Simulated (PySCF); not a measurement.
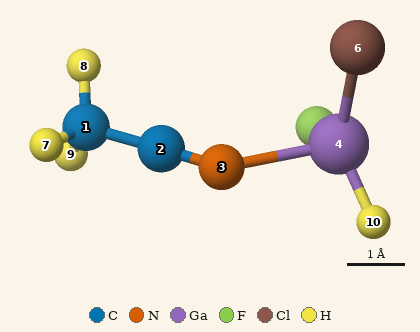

Fig. 1: The input geometry (ball-and-stick view, seen at a tilt; atoms are numbered from 1 in the order of the input). Sticks mark near contacts.

C$_{2}$H$_{4}$ClFGaN: NMR shielding calculation

The run: NMR shielding calculation of C$_{2}$H$_{4}$ClFGaN. Method and program: GIAO PBE0/pcSseg-1 NMR shielding, non-relativistic, gas phase (PySCF 2.14.0).

Some settings of this run were made unusual or wrong on purpose. The geometry comes from this level: GFN2-xTB. Figures and captions count atoms from 1; the log counts them from 0 in places.

### Log
```
final grid: 91536 points
cycle   1  E = -1833.8098630301  dE =  3.339e+02  |g| = 3.835e+01  |ddm| = 9.057e+01
cycle   2  E = -2239.3375563824  dE = -4.055e+02  |g| = 3.891e+01  |ddm| = 8.589e+01
cycle   3  E = -2521.2673604263  dE = -2.819e+02  |g| = 1.767e+01  |ddm| = 2.212e+01
cycle   4  E = -2451.0090823285  dE =  7.026e+01  |g| = 1.584e+01  |ddm| = 4.211e+01
cycle   5  E = -2532.5648773225  dE = -8.156e+01  |g| = 1.378e+01  |ddm| = 4.274e+01
cycle   6  E = -2606.2641898761  dE = -7.370e+01  |g| = 6.174e+00  |ddm| = 1.359e+01
cycle   7  E = -2589.9638665104  dE =  1.630e+01  |g| = 6.067e+00  |ddm| = 1.374e+01
cycle   8  E = -2606.1220366691  dE = -1.616e+01  |g| = 3.264e+00  |ddm| = 1.528e+01
cycle   9  E = -2598.3180763399  dE =  7.804e+00  |g| = 5.976e+00  |ddm| = 1.092e+01
cycle  10  E = -2612.1317534338  dE = -1.381e+01  |g| = 1.467e+00  |ddm| = 9.933e+00
cycle  11  E = -2611.9573221490  dE =  1.744e-01  |g| = 1.571e+00  |ddm| = 1.534e+00
cycle  12  E = -2612.5370048937  dE = -5.797e-01  |g| = 2.894e-01  |ddm| = 1.089e+00
cycle  13  E = -2612.5511200641  dE = -1.412e-02  |g| = 1.838e-01  |ddm| = 3.262e-01
cycle  14  E = -2612.5561048974  dE = -4.985e-03  |g| = 6.321e-02  |ddm| = 1.186e-01
cycle  15  E = -2612.5567509711  dE = -6.461e-04  |g| = 2.449e-02  |ddm| = 4.867e-02
cycle  16  E = -2612.5568737153  dE = -1.227e-04  |g| = 1.035e-02  |ddm| = 2.822e-02
cycle  17  E = -2612.5569074005  dE = -3.369e-05  |g| = 1.482e-03  |ddm| = 1.396e-02
cycle  18  E = -2612.5569078557  dE = -4.551e-07  |g| = 4.427e-04  |ddm| = 1.407e-03
cycle  19  E = -2612.5569078949  dE = -3.927e-08  |g| = 1.058e-04  |ddm| = 3.848e-04
cycle  20  E = -2612.5569078971  dE = -2.190e-09  |g| = 5.094e-05  |ddm| = 9.478e-05
cycle  21  E = -2612.5569078976  dE = -4.748e-10  |g| = 9.586e-06  |ddm| = 3.467e-05
converged SCF energy = -2612.5569078976

GIAO shielding tensors (ppm)
atom      isotropic    diamagn.    paramagn.     s11        s22        s33       span
  0 C      186.331     250.035     -63.704    177.292    178.811    202.890     25.598
  1 C       55.126     269.432    -214.306    -58.722    -49.587    273.688    332.411
  2 N       15.280     340.295    -325.015   -143.770   -132.371    321.982    465.752
  3 Ga    1426.792    2633.162   -1206.370   1163.373   1427.612   1689.392    526.019
  4 F      333.656     478.527    -144.871    252.283    367.448    381.235    128.952
  5 Cl     976.135    1148.346    -172.211    895.571    973.424   1059.410    163.839
  6 H       29.431      26.495       2.936     24.442     26.851     37.000     12.559
  7 H       29.221      28.501       0.720     24.100     27.807     35.758     11.658
  8 H       29.261      27.738       1.523     24.209     27.224     36.350     12.141
  9 H       27.262      27.948      -0.685     20.355     21.089     40.343     19.988
```

This output came from the following input.

### Input file
```
{"job": {"kind": "nmr", "xc": "PBE0", "basis": "pcSseg-1", "pop": false, "scf": {"guess": "1e", "aux": "def2-universal-jfit", "max_cycle": 92}}, "charge": 0, "multiplicity": 1}
C     -2.092986    -0.218013     0.166613
C     -0.716448    -0.003638     0.445234
N      0.390878     0.167307     0.692981
Ga     2.332951     0.205210    -0.197790
F      1.867217    -1.121110    -1.271889
Cl     2.363647     2.093848    -1.070689
H     -2.707607     0.226967     0.948979
H     -2.335586     0.238487    -0.793494
H     -2.285383    -1.289903     0.114080
H      3.192200    -0.294500     0.943447
```

The first line tells a small driver script what to run in PySCF; the rest is the geometry in Å.

Command:
```bash
OMP_NUM_THREADS=1 python <driver script> task.json out
```

### Outcome

| quantity | value |
| --- | --- |
| outcome | converged |
| total energy | −2612.556908 hartree |
| HOMO | −8.30 eV |
| LUMO | −1.04 eV |
| dipole moment | 7.41 D |
| isotropic shielding, C | 55.1 to 186.3 ppm |
| isotropic shielding, N | 15.3 ppm |
| isotropic shielding, Ga | 1426.8 ppm |
| isotropic shielding, F | 333.7 ppm |
| isotropic shielding, Cl | 976.1 ppm |
| hardware | 1 CPU thread, shared host |
| wall time | 13 s |
| peak memory | 0.55 GiB |

Some settings of this run were drawn to be unusual or wrong. It converged; results that depend on the unusual settings are not reference values. Spin–orbit coupling is left out, which matters for the heavy atoms.

Hardware: one thread of Arm Neoverse V2. The machine was shared with other jobs.
